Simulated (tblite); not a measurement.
**GeF5 (charge −1): geometry relaxation**

- system: GeF5, charge −1
- method: GFN2-xTB geometry optimisation, gas phase (tblite 0.8.0)

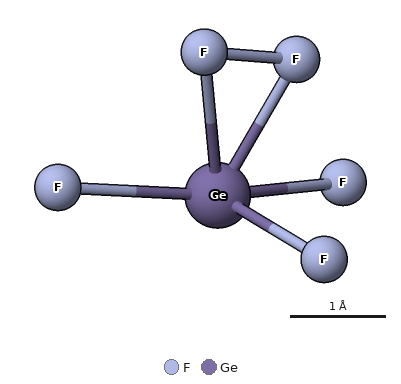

The input geometry (ball-and-stick view, seen at a tilt). Sticks mark near contacts. Bond lengths as drawn: F–F 1.27 Å and F–Ge 1.70 to 1.95 Å.

Input file
```
{"job": {"xc": "GFN2-xTB", "basis": "xTB", "kind": "relax"}, "charge": -1, "multiplicity": 1}
F      2.058500    -0.057200    -0.685200
Ge     0.150100    -0.413000    -0.472000
F     -0.927500     1.001900     0.302700
F      0.342500     1.075200     0.327200
F     -1.733100    -0.563400    -0.870400
F      0.112600    -1.041500     1.376100
```

The first line tells a small driver script what to run in tblite; the rest is the geometry in Å.

Launched with:
```bash
OMP_NUM_THREADS=1 python <driver script> task.json out
```

Output
```
step      E/eV     max force
  0    -700.03411    8.868
  1    -702.39930    7.743
  2    -704.65168    1.736
  3    -704.82288    1.319
  4    -705.01600    1.552
  5    -705.16316    1.572
  6    -705.30013    1.541
  7    -705.42097    1.708
  8    -705.66236    2.031
  9    -705.87540    1.672
 10    -706.02265    2.520
 11    -706.23907    2.589
 12    -706.82070    2.089
 13    -707.21120    2.480
 14    -707.40547    2.545
 15    -708.05273    2.027
 16    -708.46526    1.491
 17    -708.60436    1.410
 18    -708.70458    1.273
 19    -708.91915    1.164
 20    -709.00297    1.150
 21    -709.05624    1.159
 22    -709.08634    0.768
 23    -709.12685    0.318
 24    -709.13271    0.292
 25    -709.13657    0.183
 26    -709.13964    0.175
 27    -709.14263    0.164
 28    -709.14573    0.224
 29    -709.14916    0.247
 30    -709.15183    0.173
 31    -709.15304    0.093
 32    -709.15353    0.092
 33    -709.15385    0.070
 34    -709.15420    0.065
 35    -709.15439    0.032
 36    -709.15444    0.021
 37    -709.15446    0.017
 38    -709.15450    0.026
 39    -709.15457    0.038
 40    -709.15467    0.041
 41    -709.15476    0.025
 42    -709.15483    0.023
 43    -709.15489    0.026
 44    -709.15499    0.048
 45    -709.15519    0.073
 46    -709.15556    0.085
 47    -709.15608    0.067
 48    -709.15675    0.090
 49    -709.15783    0.121
 50    -709.15955    0.241
 51    -709.16186    0.325
 52    -709.16632    0.359
 53    -709.17136    0.271
 54    -709.17491    0.210
 55    -709.18009    0.109
 56    -709.18330    0.119
 57    -709.18605    0.104
 58    -709.18797    0.071
 59    -709.18840    0.023
 60    -709.18842    0.005
 61    -709.18842    0.005
 62    -709.18843    0.004
 63    -709.18843    0.003
 64    -709.18843    0.004
 65    -709.18843    0.002
```

Trajectory as extended XYZ (Å, eV, eV/Å), 12 frames, from step=0 to step=65
```
6
Properties=species:S:1:pos:R:3:forces:R:3 step=0 energy=-700.03411
F     2.0585   -0.0572   -0.6852    2.6700   0.9650   0.1040
Ge    0.1501   -0.4130   -0.4720    1.5690  -7.5240  -4.4240
F    -0.9275    1.0019    0.3027   -5.3000   2.4440   1.7700
F     0.3425    1.0752    0.3272    4.5850   4.3560   2.4200
F    -1.7331   -0.5634   -0.8704   -3.4070  -0.4360  -0.7480
F     0.1126   -1.0415    1.3761   -0.1160   0.1950   0.8780
6
Properties=species:S:1:pos:R:3:forces:R:3 step=5 energy=-705.16316
F     2.2482   -0.0639   -0.7433   -0.0090  -0.5010  -0.3590
Ge    0.1989   -0.7371   -0.5356   -0.2900   1.1900   0.9850
F    -1.3244    1.2057    0.4369    0.2550   0.1640   0.0610
F     0.6857    1.3735    0.4587   -0.3010   0.0680  -0.0850
F    -1.9244   -0.6820   -1.0007    0.2770  -0.4960  -0.3780
F     0.1191   -1.0943    1.3624    0.0680  -0.4240  -0.2240
6
Properties=species:S:1:pos:R:3:forces:R:3 step=11 energy=-706.23907
F     2.3221   -0.4034   -1.0013   -1.3550   0.1130   0.3480
Ge    0.0277   -0.0791   -0.0981   -0.3780   0.3210   0.2230
F    -1.3532    1.4300    0.5775   -1.9250  -1.1280  -0.3510
F     0.6849    1.6162    0.4999    2.5630  -0.2170  -0.2950
F    -1.8474   -1.1032   -1.3312    1.1160   0.5140   0.5210
F     0.1690   -1.4584    1.3316   -0.0210   0.3970  -0.4470
6
Properties=species:S:1:pos:R:3:forces:R:3 step=17 energy=-708.60436
F     1.4580   -0.4276   -0.9046   -0.4740  -0.2320  -0.1190
Ge   -0.0549    0.0136    0.0194    0.7440   0.4020  -0.4480
F    -1.6070    0.9127    0.3290    0.4830   0.3930   0.5020
F     1.2558    1.5925    0.4219   -1.2320  -0.6850   0.0490
F    -1.1787   -0.8469   -1.1197    0.6100  -0.1340  -0.0990
F     0.1299   -1.2424    1.2324   -0.1310   0.2560   0.1140
6
Properties=species:S:1:pos:R:3:forces:R:3 step=23 energy=-709.12685
F     1.4209   -0.4745   -0.9479   -0.1060  -0.0960  -0.1430
Ge   -0.0071    0.0233   -0.0269    0.1920   0.0630   0.1730
F    -1.4293    0.9890    0.4064   -0.0130   0.0050   0.0920
F     0.9594    1.4492    0.4249   -0.0410   0.0080   0.0810
F    -1.0536   -0.8394   -1.1242   -0.0100  -0.1290  -0.2900
F     0.1128   -1.1457    1.2460   -0.0220   0.1490   0.0870
6
Properties=species:S:1:pos:R:3:forces:R:3 step=29 energy=-709.14916
F     1.3831   -0.4965   -0.9842    0.1400  -0.0170  -0.0770
Ge    0.0067    0.0252   -0.0286   -0.2110  -0.0290   0.1260
F    -1.4290    0.9723    0.4321    0.0300  -0.0700  -0.0220
F     0.9617    1.4466    0.4508    0.0180  -0.0610  -0.0170
F    -1.0272   -0.8472   -1.1809    0.0070   0.0720   0.0070
F     0.1079   -1.0984    1.2893    0.0160   0.1040  -0.0170
6
Properties=species:S:1:pos:R:3:forces:R:3 step=35 energy=-709.15439
F     1.3906   -0.4981   -0.9978   -0.0110  -0.0080   0.0200
Ge   -0.0011    0.0190   -0.0270    0.0140   0.0250  -0.0150
F    -1.4355    0.9510    0.4348   -0.0020  -0.0030   0.0060
F     0.9661    1.4268    0.4532   -0.0090  -0.0080  -0.0060
F    -1.0272   -0.8300   -1.1947   -0.0060   0.0020  -0.0150
F     0.1102   -1.0668    1.3100    0.0130  -0.0090   0.0110
6
Properties=species:S:1:pos:R:3:forces:R:3 step=41 energy=-709.15476
F     1.3886   -0.5069   -0.9866    0.0150  -0.0150  -0.0110
Ge   -0.0030    0.0204   -0.0285   -0.0020  -0.0220   0.0120
F    -1.4381    0.9476    0.4398   -0.0040  -0.0100   0.0050
F     0.9630    1.4261    0.4485   -0.0020   0.0240  -0.0080
F    -1.0289   -0.8215   -1.2067    0.0050   0.0210   0.0100
F     0.1215   -1.0636    1.3119   -0.0130   0.0030  -0.0080
6
Properties=species:S:1:pos:R:3:forces:R:3 step=47 energy=-709.15608
F     1.3967   -0.5602   -0.9524   -0.0190   0.0440   0.0370
Ge   -0.0023    0.0166   -0.0255    0.0180   0.0560  -0.0320
F    -1.4484    0.9166    0.4689    0.0230  -0.0120   0.0530
F     0.9436    1.4523    0.4125    0.0050  -0.0340  -0.0550
F    -1.0287   -0.7628   -1.2404    0.0120  -0.0290  -0.0350
F     0.1421   -1.0604    1.3153   -0.0400  -0.0250   0.0320
6
Properties=species:S:1:pos:R:3:forces:R:3 step=53 energy=-709.17136
F     1.3831   -0.7504   -0.7647    0.1760  -0.0450  -0.1010
Ge   -0.0103    0.0101   -0.0242    0.1190  -0.1240   0.2090
F    -1.4620    0.7030    0.6655   -0.1230   0.1540   0.0540
F     0.8640    1.5060    0.1466   -0.0130   0.1450  -0.0440
F    -0.9448   -0.4549   -1.4212   -0.1430  -0.0250  -0.2140
F     0.1730   -1.0117    1.3764   -0.0170  -0.1060   0.0960
6
Properties=species:S:1:pos:R:3:forces:R:3 step=59 energy=-709.18840
F     1.4315   -0.7346   -0.7309    0.0050  -0.0070   0.0020
Ge   -0.0004   -0.0009   -0.0033    0.0110   0.0200  -0.0030
F    -1.4345    0.7338    0.7201    0.0020  -0.0030   0.0010
F     0.8245    1.5509    0.0518   -0.0080  -0.0050   0.0020
F    -0.9427   -0.4441   -1.4190   -0.0070  -0.0030  -0.0010
F     0.1248   -1.1031    1.3596   -0.0020  -0.0020   0.0000
6
Properties=species:S:1:pos:R:3:forces:R:3 step=65 energy=-709.18843
F     1.4336   -0.7345   -0.7291    0.0000   0.0010   0.0000
Ge    0.0006    0.0003   -0.0035    0.0000  -0.0010   0.0000
F    -1.4327    0.7344    0.7218   -0.0010   0.0010   0.0010
F     0.8229    1.5526    0.0497    0.0010   0.0010   0.0000
F    -0.9436   -0.4450   -1.4173    0.0000  -0.0010  -0.0020
F     0.1224   -1.1058    1.3569    0.0000   0.0000   0.0010
```

Key numbers

| quantity | value |
| --- | --- |
| outcome | converged |
| total energy | −709.1884 eV |
| hardware | 1 CPU thread, shared host |
| peak memory | 0.18 GiB |

Time and hardware: the GFN2-xTB geometry optimisation behind this (6 atoms in its input) needed 0.22 s of wall time on one thread of Arm Neoverse V2. The machine was shared, so the time is rough.
